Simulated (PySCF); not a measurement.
# C7H8: a tour of settings

Which settings matter for C7H8 (`C=C1C=CC=C1C`)?

The runs use PySCF 2.14.0, with density-fitted response routines of our own; the level of theory stands in each step. All values are computed, except where a source is named. Atoms count from 0, in the outputs and in this text.

## 1. The starting structure

15 atoms, charge 0, multiplicity 1; geometry from: GFN2-xTB.

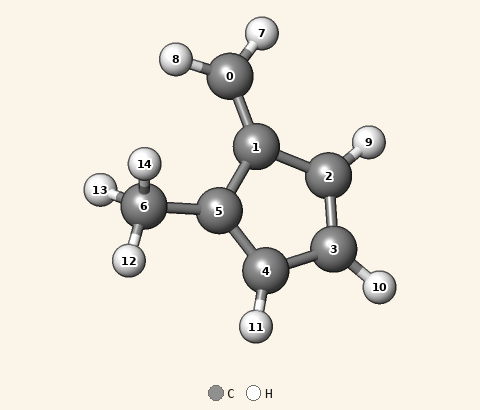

As it starts; carbon grey, hydrogen white, atoms numbered.

## 2. NMR shieldings: OLYP/6-311+G(2d,p)

Job settings and geometry (Å):

```
{"job": {"kind": "nmr", "xc": "OLYP", "basis": "6-311+G(2d,p)", "pop": false, "scf": {"damp": 0.3}, "grid": 3}, "charge": 0, "multiplicity": 1}
C      0.340579     1.955255     0.371546
C     -0.265688     0.803049     0.085193
C     -1.690568     0.606251    -0.181723
C     -1.893420    -0.698135    -0.426433
C     -0.622896    -1.403532    -0.331205
C      0.354636    -0.529439    -0.028504
C      1.804867    -0.795142     0.167226
H     -0.210119     2.879665     0.430711
H      1.400609     2.012658     0.555524
H     -2.414446     1.399348    -0.173606
H     -2.827433    -1.178960    -0.657005
H     -0.512548    -2.462130    -0.486058
H      2.016352    -1.852963     0.030727
H      2.117146    -0.502128     1.169916
H      2.398516    -0.225806    -0.548222
```

With the program's defaults for keys left out, this is: GIAO OLYP/6-311+G(2d,p) NMR shielding, non-relativistic, gas phase.

Launch:

```bash
$ OMP_NUM_THREADS=1 python probes_run.py task.json out
```

The driver reads the jobs from task.json and runs them one after another.

What it wrote:

```text
damping 0.30 in the first 6 cycles
final grid: 177296 points
cycle   1  E = -271.3801920307  dE =  8.350e-01  |g| = 5.651e-01  |ddm| = 1.973e+01
cycle   2  E = -271.4172020671  dE = -3.701e-02  |g| = 4.503e-01  |ddm| = 5.753e+00
cycle   3  E = -271.3813846816  dE =  3.582e-02  |g| = 5.552e-01  |ddm| = 4.670e+00
cycle   4  E = -271.2246629868  dE =  1.567e-01  |g| = 9.044e-01  |ddm| = 5.099e+00
cycle   5  E = -270.8940781118  dE =  3.306e-01  |g| = 1.330e+00  |ddm| = 5.383e+00
cycle   6  E = -261.6067160732  dE =  9.287e+00  |g| = 4.751e+00  |ddm| = 4.949e+02
cycle   7  E = -205.6574539939  dE =  5.595e+01  |g| = 1.292e+01  |ddm| = 5.211e+02
cycle   8  E = -255.2722391574  dE = -4.961e+01  |g| = 5.881e+00  |ddm| = 2.461e+02
cycle   9  E = -270.9257181230  dE = -1.565e+01  |g| = 1.310e+00  |ddm| = 1.441e+01
cycle  10  E = -270.7718906201  dE =  1.538e-01  |g| = 1.627e+00  |ddm| = 5.701e+00
cycle  11  E = -271.4355382660  dE = -6.636e-01  |g| = 3.903e-01  |ddm| = 2.581e+00
cycle  12  E = -271.4630222625  dE = -2.748e-02  |g| = 2.184e-01  |ddm| = 1.392e+00
cycle  13  E = -271.4744871827  dE = -1.146e-02  |g| = 7.581e-02  |ddm| = 3.884e-01
cycle  14  E = -271.4757536218  dE = -1.266e-03  |g| = 3.038e-02  |ddm| = 2.138e-01
cycle  15  E = -271.4759683477  dE = -2.147e-04  |g| = 1.571e-02  |ddm| = 7.527e-02
cycle  16  E = -271.4760316212  dE = -6.327e-05  |g| = 6.120e-03  |ddm| = 4.529e-02
cycle  17  E = -271.4760417883  dE = -1.017e-05  |g| = 1.129e-03  |ddm| = 1.378e-02
cycle  18  E = -271.4760421017  dE = -3.134e-07  |g| = 3.785e-04  |ddm| = 4.734e-03
cycle  19  E = -271.4760421398  dE = -3.811e-08  |g| = 5.691e-05  |ddm| = 3.183e-03
cycle  20  E = -271.4760421403  dE = -5.513e-10  |g| = 4.755e-05  |ddm| = 4.602e-04
cycle  21  E = -271.4760421409  dE = -5.623e-10  |g| = 2.043e-05  |ddm| = 1.131e-04
converged SCF energy = -271.4760421409

GIAO shielding tensors (ppm)
atom      isotropic    diamagn.    paramagn.     s11        s22        s33       span
  0 C       68.839     252.041    -183.202    -13.884     53.206    167.195    181.079
  1 C       31.594     245.291    -213.697    -61.457     16.516    139.723    201.179
  2 C       65.228     253.743    -188.516    -23.519     79.474    139.728    163.247
  3 C       54.837     255.875    -201.038    -39.422     58.467    145.464    184.886
  4 C       56.790     252.066    -195.276    -27.408     68.647    129.130    156.538
  5 C       53.119     248.924    -195.804    -39.772     53.580    145.550    185.322
  6 C      171.633     240.618     -68.986    158.080    169.070    187.748     29.668
  7 H       26.149      31.027      -4.878     24.603     25.089     28.755      4.152
  8 H       25.953      34.965      -9.013     23.857     24.566     29.435      5.578
  9 H       25.912      31.292      -5.379     24.538     25.609     27.590      3.052
 10 H       25.487      30.951      -5.464     23.981     25.125     27.356      3.375
 11 H       25.680      32.595      -6.915     23.525     25.069     28.447      4.922
 12 H       29.926      27.325       2.602     25.990     29.572     34.217      8.227
 13 H       29.729      29.474       0.256     25.880     28.246     35.062      9.181
 14 H       29.733      29.465       0.268     25.890     28.244     35.066      9.176
```

It took 79 s on 1 thread of Arm Neoverse V1, shared host; peak memory 0.65 GiB.

Shifts follow as δ = σ(reference) − σ, with reference shieldings (ppm) from runs at the same level and on the same kind of geometry: 1H TMS 32.02, 13C TMS 186.3. The references are single molecules in the gas phase. Atoms listed in one row are averaged.

```tsv
atoms	environment	σ (ppm)	δ (ppm)
C1	fully substituted alkene carbon	31.6	154.8
C5	fully substituted alkene carbon	53.1	133.2
C3	alkene CH	54.8	131.5
C4	alkene CH	56.8	129.6
C2	alkene CH	65.2	121.1
C0	terminal =CH2 carbon	68.8	117.5
C6	allylic methyl carbon	171.6	14.7
H10	hydrogen on an alkene CH	25.49	6.54
H11	hydrogen on an alkene CH	25.68	6.34
H9	hydrogen on an alkene CH	25.91	6.11
H8	hydrogen on a terminal =CH2 carbon	25.95	6.07
H7	hydrogen on a terminal =CH2 carbon	26.15	5.88
H12, H13, H14	hydrogen on an allylic methyl carbon	29.80	2.23
```

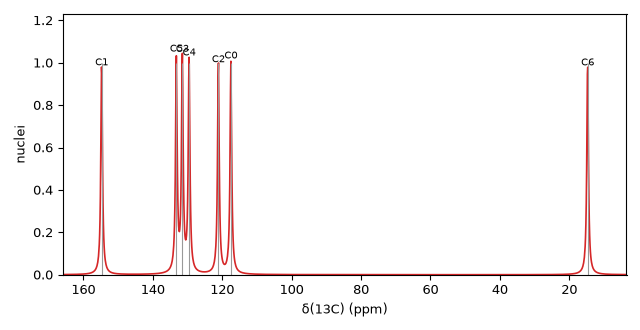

13C lines at the computed shifts, without couplings. Lines are broadened to a width of 0.56 ppm (Lorentzian).

Ring of atoms C1, C2, C3, C4, C5: NICS(0) 4.0, NICS(1) 0.1, NICS(1)zz 2.2 ppm (means of both faces).

## 3. J couplings: B97-2/6-311G**

The job, as its differences from that of step 2:

```diff
@@ -1,2 +1,2 @@
-{"job": {"kind": "nmr", "xc": "OLYP", "basis": "6-311+G(2d,p)", "pop": false, "scf": {"damp": 0.3}, "grid": 3}, "charge": 0, "multiplicity": 1}
+{"job": {"kind": "j", "xc": "B97-2", "basis": "6-311G**", "grid": 3, "scf": {"guess": "vsap"}}, "charge": 0, "multiplicity": 1}
 C      0.340579     1.955255     0.371546
```

With the program's defaults for keys left out, this is: B97-2/6-311G** indirect spin-spin coupling, non-relativistic, gas phase.

What it wrote:

```text
final grid: 177296 points
cycle   1  E = -264.9872505411  dE =  5.004e+00  |g| = 4.365e+00  |ddm| = 2.401e+01
cycle   2  E = -248.6724225132  dE =  1.631e+01  |g| = 8.513e+00  |ddm| = 2.482e+01
cycle   3  E = -270.6692215314  dE = -2.200e+01  |g| = 1.666e+00  |ddm| = 6.525e+00
cycle   4  E = -271.0518790660  dE = -3.827e-01  |g| = 1.229e+00  |ddm| = 1.990e+00
cycle   5  E = -271.4595048890  dE = -4.076e-01  |g| = 2.523e-01  |ddm| = 1.206e+00
cycle   6  E = -271.4584853706  dE =  1.020e-03  |g| = 2.687e-01  |ddm| = 4.231e-01
cycle   7  E = -271.4768164259  dE = -1.833e-02  |g| = 3.829e-02  |ddm| = 2.169e-01
cycle   8  E = -271.4771502407  dE = -3.338e-04  |g| = 1.589e-02  |ddm| = 4.188e-02
cycle   9  E = -271.4772061364  dE = -5.590e-05  |g| = 6.861e-03  |ddm| = 1.542e-02
cycle  10  E = -271.4772186185  dE = -1.248e-05  |g| = 1.720e-03  |ddm| = 6.609e-03
cycle  11  E = -271.4772193058  dE = -6.873e-07  |g| = 3.845e-04  |ddm| = 1.823e-03
cycle  12  E = -271.4772193380  dE = -3.212e-08  |g| = 1.912e-04  |ddm| = 4.263e-04
cycle  13  E = -271.4772193471  dE = -9.131e-09  |g| = 3.587e-05  |ddm| = 1.734e-04
cycle  14  E = -271.4772193474  dE = -3.253e-10  |g| = 1.185e-05  |ddm| = 4.639e-05
converged SCF energy = -271.4772193474

Indirect spin-spin couplings (Hz)
  i      j    bonds     total        FC       PSO       DSO        SD
  0 C    1 C    1     79.963    88.449    -8.697     0.210         -
  0 C    2 C    2      2.364     2.015     0.383    -0.034         -
  0 C    3 C    3      6.848     6.451     0.495    -0.098         -
  0 C    4 C    3      4.582     4.029     0.651    -0.097         -
  0 C    5 C    2      2.434     1.896     0.556    -0.018         -
  0 C    6 C    3      1.076     1.094    -0.016    -0.002         -
  0 C    7 H    1    144.698   143.973     0.098     0.626         -
  0 C    8 H    1    142.849   142.108     0.089     0.652         -
  0 C    9 H    3      1.836     1.956    -0.019    -0.102         -
  0 C   10 H    4     -0.274    -0.259     0.395    -0.410         -
  0 C   11 H    4      0.260     0.248     0.432    -0.420         -
  1 C    2 C    1     54.775    56.801    -2.305     0.279         -
  1 C    3 C    2      4.953     5.084    -0.157     0.025         -
  1 C    4 C    2      8.532     8.700    -0.201     0.033         -
  1 C    5 C    1     53.027    55.035    -2.320     0.313         -
  1 C    6 C    2      4.095     4.238    -0.147     0.004         -
  1 C    7 H    2     -2.705    -0.973    -1.373    -0.359         -
  1 C    8 H    2     -2.868    -1.123    -1.397    -0.348         -
  1 C    9 H    2      6.393     6.849    -0.212    -0.244         -
  1 C   10 H    3      9.667     9.859     0.305    -0.497         -
  1 C   11 H    3      8.811     9.012     0.290    -0.492         -
  1 C   12 H    3      6.738     6.834     0.275    -0.371         -
  1 C   13 H    3      0.832     0.951    -0.149     0.030         -
  1 C   14 H    3      0.827     0.945    -0.149     0.030         -
  2 C    3 C    1     76.726    84.920    -8.413     0.219         -
  2 C    4 C    2      1.029     1.000     0.032    -0.002         -
  2 C    5 C    2     10.753    10.993    -0.267     0.027         -
  2 C    6 C    3      0.881     0.975    -0.017    -0.077         -
  2 C    7 H    3      6.245     6.202     0.004     0.039         -
  2 C    8 H    3      9.999    10.106     0.349    -0.455         -
  2 C    9 H    1    152.124   150.858     0.341     0.925         -
  2 C   10 H    2      1.348     2.853    -1.005    -0.500         -
  2 C   11 H    3      6.213     6.443     0.334    -0.564         -
  2 C   13 H    4      2.195     2.268     0.185    -0.258         -
  2 C   14 H    4      2.204     2.277     0.185    -0.258         -
  3 C    4 C    1     55.323    57.454    -2.369     0.238         -
  3 C    5 C    2      1.764     1.747     0.004     0.012         -
  3 C    6 C    3      5.492     5.542     0.030    -0.080         -
  3 C    7 H    4     -1.029    -1.074     0.361    -0.316         -
  3 C    8 H    4     -0.670    -0.646     0.357    -0.380         -
  3 C    9 H    2      1.540     3.058    -1.009    -0.510         -
  3 C   10 H    1    147.787   146.713     0.213     0.861         -
  3 C   11 H    2      4.045     4.497    -0.125    -0.327         -
  3 C   12 H    4     -0.399    -0.320     0.186    -0.264         -
  3 C   13 H    4     -3.155    -3.055     0.198    -0.298         -
  3 C   14 H    4     -3.167    -3.067     0.197    -0.298         -
  4 C    5 C    1     78.821    86.953    -8.394     0.262         -
  4 C    6 C    2      2.519     2.856    -0.303    -0.034         -
  4 C    7 H    4     -0.266    -0.237     0.345    -0.375         -
  4 C    8 H    4     -0.560    -0.574     0.342    -0.327         -
  4 C    9 H    3      9.659     9.881     0.334    -0.556         -
  4 C   10 H    2      4.080     4.524    -0.118    -0.327         -
  4 C   11 H    1    146.647   145.441     0.279     0.926         -
  4 C   12 H    3      4.528     4.843    -0.393     0.078         -
  4 C   13 H    3      6.903     7.026     0.209    -0.332         -
  4 C   14 H    3      6.919     7.042     0.209    -0.331         -
  5 C    6 C    1     49.319    50.218    -1.134     0.235         -
  5 C    7 H    3      8.730     8.800     0.350    -0.420         -
  5 C    8 H    3      4.789     4.754    -0.031     0.066         -
  5 C    9 H    3      2.959     3.146     0.299    -0.485         -
  5 C   10 H    3      6.160     6.379     0.301    -0.520         -
  5 C   11 H    2      1.393     2.917    -1.134    -0.390         -
  5 C   12 H    2     -4.464    -4.217    -0.196    -0.050         -
  5 C   13 H    2     -9.306    -9.312     0.031    -0.024         -
  5 C   14 H    2     -9.338    -9.345     0.030    -0.023         -
  6 C    7 H    4     -0.211    -0.155     0.263    -0.318         -
  6 C    8 H    4      0.204     0.141    -0.159     0.222         -
  6 C    9 H    4      0.854     0.945     0.271    -0.362         -
  6 C   10 H    4      0.263     0.335     0.282    -0.354         -
  6 C   11 H    3      3.312     3.422    -0.023    -0.088         -
  6 C   12 H    1    115.478   113.661     1.130     0.687         -
  6 C   13 H    1    114.016   112.123     1.193     0.701         -
  6 C   14 H    1    113.848   111.952     1.194     0.701         -
  7 H    8 H    2     -2.303    -2.030     3.115    -3.388         -
  7 H    9 H    4     -0.308    -0.434    -0.740     0.866         -
  7 H   10 H    5      0.635     0.833     0.986    -1.185         -
  7 H   11 H    5      1.110     1.375     1.238    -1.503         -
  7 H   12 H    5     -0.297    -0.039     1.236    -1.494         -
  7 H   13 H    5     -0.166     0.035     0.785    -0.986         -
  7 H   14 H    5     -0.167     0.035     0.785    -0.987         -
  8 H    9 H    4     -1.078    -0.734     1.333    -1.676         -
  8 H   10 H    5      1.209     1.473     1.226    -1.490         -
  8 H   11 H    5      0.438     0.662     1.062    -1.286         -
  8 H   13 H    5      0.196    -0.030    -1.226     1.452         -
  8 H   14 H    5      0.197    -0.028    -1.222     1.447         -
  9 H   10 H    3      4.662     5.081     0.699    -1.118         -
  9 H   11 H    4      0.393     0.805     1.703    -2.115         -
  9 H   12 H    5      0.278     0.533     1.149    -1.405         -
  9 H   13 H    5     -1.711    -1.508     0.954    -1.156         -
  9 H   14 H    5     -1.716    -1.514     0.953    -1.156         -
 10 H   11 H    3      1.909     2.054     0.603    -0.747         -
 10 H   13 H    5      0.707     0.940     1.047    -1.280         -
 10 H   14 H    5      0.708     0.942     1.047    -1.281         -
 11 H   13 H    4     -2.784    -2.556     0.966    -1.194         -
 11 H   14 H    4     -2.793    -2.566     0.962    -1.190         -
 12 H   13 H    2    -11.557   -11.367     2.388    -2.577         -
 12 H   14 H    2    -11.618   -11.430     2.382    -2.570         -
 13 H   14 H    2    -15.379   -15.244     2.322    -2.457         -
```

Run time: 34 s. Hardware: 1 thread of Arm Neoverse V1, shared host; peak memory 0.74 GiB.

This basis has no tight s functions, so the Fermi-contact terms are rough.

Beyond four bonds or across contacts, the largest of 1 Hz or more: H9–H14 -1.7 Hz, H9–H13 -1.7 Hz, H8–H10 1.2 Hz, H7–H11 1.1 Hz.

Couplings of 1 Hz or more over one to four bonds, nine at most for each number, with means over like pairs (isotopes 13C, 1H):

```tsv
pair	bonds	J (Hz)	Fermi contact (Hz)	dihedral (°)
C2–H9	1	152.1	150.9	–
C3–H10	1	147.8	146.7	–
C4–H11	1	146.6	145.4	–
C0–H7	1	144.7	144.0	–
C0–H8	1	142.8	142.1	–
C6–H12	1	114.4	112.6	–
C0–C1	1	80.0	88.4	–
C4–C5	1	78.8	87.0	–
C2–C3	1	76.7	84.9	–
H12–H13	2	-12.9	-12.7	–
C2–C5	2	10.8	11.0	–
C1–C4	2	8.5	8.7	–
C5–H12	2	-7.7	-7.6	–
C1–H9	2	6.4	6.8	–
C1–C3	2	5.0	5.1	–
C1–C6	2	4.1	4.2	–
C4–H10	2	4.1	4.5	–
C3–H11	2	4.0	4.5	–
C2–H8	3	10.0	10.1	-180
C1–H10	3	9.7	9.9	180
C4–H9	3	9.7	9.9	180
C1–H11	3	8.8	9.0	180
C5–H7	3	8.7	8.8	-180
C0–C3	3	6.8	6.5	180
C2–H7	3	6.2	6.2	0
C2–H11	3	6.2	6.4	-180
C5–H10	3	6.2	6.4	-180
C3–H12	4	-2.2	-2.1	–
H11–H13	4	-1.9	-1.7	–
C2–H13	4	1.5	1.5	–
H8–H9	4	-1.1	-0.7	–
C3–H7	4	-1.0	-1.1	–
```

Means hide unlike values in this fixed geometry: C5–H12 from -9.3 to -4.5 Hz. They hold only if the pairs exchange fast.

The spin-dipole term was not solved, so all couplings lack that part.

Joined with the shifts from before (OLYP/6-311+G(2d,p), unscaled), the couplings predict the line list below for 300 MHz.

1H NMR δ 6.54 (dt, J = 4.7, 1.6 Hz, 1H), 6.34 (quint of d, J = 1.9, 1.1 Hz, 1H), 6.11 (d of quint, J = 4.7, 1.1 Hz, 1H), 6.07 (dt, J = 2.3, 1.1 Hz, 1H), 5.88 (dd, J = 2.3, 1.1 Hz, 1H), 2.23 (dd, J = 1.9, 1.0 Hz, 3H).

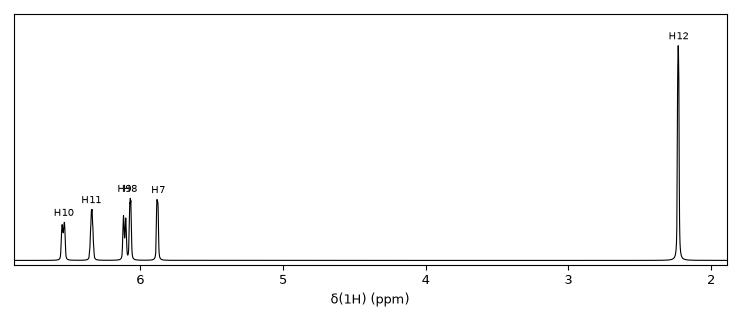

Simulated proton spectrum at 300 MHz, by exact diagonalisation of each spin system; lines 1.2 Hz wide, exchangeable protons uncoupled.

## 4. Nuclear shieldings: HCTH407/pcSseg-0

The job, as its differences from that of step 3:

```diff
@@ -1,2 +1,2 @@
-{"job": {"kind": "j", "xc": "B97-2", "basis": "6-311G**", "grid": 3, "scf": {"guess": "vsap"}}, "charge": 0, "multiplicity": 1}
+{"job": {"kind": "nmr", "xc": "HCTH407", "basis": "pcSseg-0", "pop": true, "grid": 3}, "charge": 0, "multiplicity": 1}
 C      0.340579     1.955255     0.371546
```

Level: GIAO HCTH407/pcSseg-0 NMR shielding, non-relativistic, gas phase.

What it wrote:

```text
coarse grid: 12568 points
cycle   1  E = -270.8957480397  dE =  7.448e-01  |g| = 4.134e-01  |ddm| = 4.298e+00
cycle   2  E = -270.8509952180  dE =  4.475e-02  |g| = 5.645e-01  |ddm| = 1.471e+00
cycle   3  E = -270.9329779012  dE = -8.198e-02  |g| = 2.192e-01  |ddm| = 9.648e-01
cycle   4  E = -270.9481877399  dE = -1.521e-02  |g| = 3.410e-02  |ddm| = 2.736e-01
cycle   5  E = -270.9483592037  dE = -1.715e-04  |g| = 2.568e-02  |ddm| = 6.594e-02
cycle   6  E = -270.9485341629  dE = -1.750e-04  |g| = 4.365e-03  |ddm| = 3.037e-02
cycle   7  E = -270.9485386507  dE = -4.488e-06  |g| = 1.426e-03  |ddm| = 6.834e-03
final grid: 177296 points
cycle   8  E = -270.9003487061  dE = -2.752e-05  |g| = 4.372e-03  |ddm| = 3.607e-02
cycle   9  E = -270.9003380105  dE =  1.070e-05  |g| = 7.474e-03  |ddm| = 1.735e-02
cycle  10  E = -270.9003530199  dE = -1.501e-05  |g| = 2.045e-03  |ddm| = 1.146e-02
cycle  11  E = -270.9003541943  dE = -1.174e-06  |g| = 2.348e-04  |ddm| = 2.473e-03
cycle  12  E = -270.9003541978  dE = -3.413e-09  |g| = 2.094e-04  |ddm| = 5.563e-04
cycle  13  E = -270.9003542106  dE = -1.281e-08  |g| = 4.395e-05  |ddm| = 2.767e-04
cycle  14  E = -270.9003542111  dE = -5.123e-10  |g| = 1.562e-05  |ddm| = 6.902e-05
converged SCF energy = -270.9003542111

GIAO shielding tensors (ppm)
atom      isotropic    diamagn.    paramagn.     s11        s22        s33       span
  0 C       59.188     252.982    -193.794    -30.008     41.018    166.554    196.562
  1 C       32.997     269.440    -236.444    -61.242     20.869    139.364    200.606
  2 C       61.404     258.060    -196.655    -28.686     71.678    141.222    169.908
  3 C       51.195     262.323    -211.128    -45.150     49.757    148.977    194.126
  4 C       52.977     258.623    -205.646    -34.330     61.127    132.134    166.464
  5 C       55.938     267.251    -211.313    -38.659     56.261    150.212    188.871
  6 C      171.962     242.102     -70.140    157.788    168.883    189.214     31.426
  7 H       27.296      30.020      -2.724     25.623     26.333     29.933      4.310
  8 H       27.132      31.315      -4.182     25.265     25.809     30.323      5.057
  9 H       27.425      30.851      -3.426     26.780     27.094     28.403      1.623
 10 H       27.207      30.557      -3.350     26.446     26.781     28.393      1.948
 11 H       27.400      32.252      -4.852     26.207     26.615     29.378      3.171
 12 H       31.078      29.235       1.843     26.974     30.262     35.997      9.023
 13 H       30.922      29.211       1.711     26.571     29.469     36.726     10.155
 14 H       30.925      29.216       1.710     26.576     29.468     36.732     10.155
```

Wall time 13 s (1 thread of Arm Neoverse V1, shared host); peak memory 0.42 GiB.

This run: δ C1 157.0, C3 138.8, C4 137.0, C5 134.1, H8 6.15, H10 6.08 ppm.

## 5. Shielding tensors: BHandHLYP/pcSseg-1 in cyclohexane

The job, as its differences from that of step 4:

```diff
@@ -1,2 +1,2 @@
-{"job": {"kind": "nmr", "xc": "HCTH407", "basis": "pcSseg-0", "pop": true, "grid": 3}, "charge": 0, "multiplicity": 1}
+{"job": {"kind": "nmr", "xc": "BHandHLYP", "basis": "pcSseg-1", "solvent": "cyclohexane", "pop": true}, "charge": 0, "multiplicity": 1}
 C      0.340579     1.955255     0.371546
```

With the program's defaults for keys left out, this is: GIAO BHandHLYP/pcSseg-1 NMR shielding, non-relativistic, IEF-PCM cyclohexane.

What it wrote:

```text
coarse grid: 12568 points
cycle   1  E = -271.2258827394  dE =  1.399e+00  |g| = 3.226e-01  |ddm| = 3.710e+00
cycle   2  E = -271.2498997108  dE = -2.402e-02  |g| = 2.023e-01  |ddm| = 7.373e-01
cycle   3  E = -271.2596527778  dE = -9.753e-03  |g| = 7.137e-02  |ddm| = 2.604e-01
cycle   4  E = -271.2608154620  dE = -1.163e-03  |g| = 3.100e-02  |ddm| = 8.520e-02
cycle   5  E = -271.2610523162  dE = -2.369e-04  |g| = 2.601e-03  |ddm| = 2.688e-02
cycle   6  E = -271.2610540776  dE = -1.761e-06  |g| = 1.524e-03  |ddm| = 3.535e-03
final grid: 121432 points
cycle   7  E = -271.3007156630  dE = -1.748e-05  |g| = 3.355e-03  |ddm| = 1.978e-02
cycle   8  E = -271.3007160650  dE = -4.020e-07  |g| = 3.169e-03  |ddm| = 6.514e-03
cycle   9  E = -271.3007185988  dE = -2.534e-06  |g| = 5.545e-04  |ddm| = 3.106e-03
cycle  10  E = -271.3007186735  dE = -7.466e-08  |g| = 1.002e-04  |ddm| = 5.017e-04
cycle  11  E = -271.3007186764  dE = -2.948e-09  |g| = 2.723e-05  |ddm| = 1.566e-04
cycle  12  E = -271.3007186766  dE = -2.123e-10  |g| = 1.295e-05  |ddm| = 2.998e-05
converged SCF energy = -271.3007186766

GIAO shielding tensors (ppm)
atom      isotropic    diamagn.    paramagn.     s11        s22        s33       span
  0 C       56.287     253.653    -197.366    -47.409     48.482    167.788    215.196
  1 C       25.839     259.616    -233.778    -83.187     21.239    139.464    222.651
  2 C       55.395     251.429    -196.034    -52.489     74.774    143.900    196.389
  3 C       45.163     254.704    -209.541    -67.442     53.449    149.482    216.924
  4 C       48.978     252.580    -203.602    -53.639     66.315    134.259    187.898
  5 C       43.599     260.585    -216.986    -69.733     51.104    149.428    219.161
  6 C      172.360     244.153     -71.793    159.565    170.291    187.224     27.660
  7 H       25.791      29.629      -3.838     23.913     24.160     29.300      5.386
  8 H       25.648      31.657      -6.009     23.548     23.687     29.708      6.160
  9 H       25.652      32.010      -6.357     24.376     25.053     27.528      3.152
 10 H       25.374      31.150      -5.775     24.288     24.387     27.447      3.159
 11 H       25.561      33.253      -7.692     23.947     24.207     28.529      4.582
 12 H       29.620      28.764       0.856     25.028     28.808     35.023      9.995
 13 H       29.588      29.138       0.451     25.188     27.936     35.641     10.453
 14 H       29.592      29.140       0.452     25.197     27.935     35.644     10.447
```

Run time: 16 s. Hardware: 1 thread of Arm Neoverse V1, shared host; peak memory 0.76 GiB.

This run: δ C1 161.1, C5 143.3, C3 141.8, C4 137.9, H10 6.51, H11 6.33 ppm.

[end of part 1 of 2]
